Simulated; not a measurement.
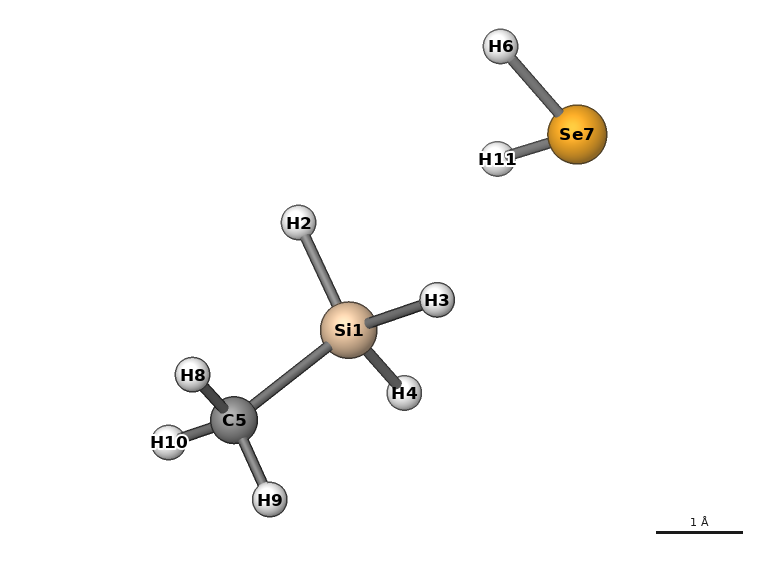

The geometry was computed by an optimisation with PBE0-D4/def2-TZVP.

Give these bond angles: H2–Si1–C5, H3–Si1–C5, H4–Si1–C5, Si1–C5–H8, Si1–C5–H9, Si1–C5–H10.

| angle | degrees |
| --- | --- |
| H2–Si1–C5 | 110.1 |
| H3–Si1–C5 | 110.5 |
| H4–Si1–C5 | 110.3 |
| Si1–C5–H8 | 110.9 |
| Si1–C5–H9 | 110.8 |
| Si1–C5–H10 | 110.9 |

Time and hardware: the PBE0-D4/def2-TZVP run behind this (11 atoms in its input) took 2.3 min on 4 threads of Arm Neoverse V1. The host was shared, and the program was a development build.
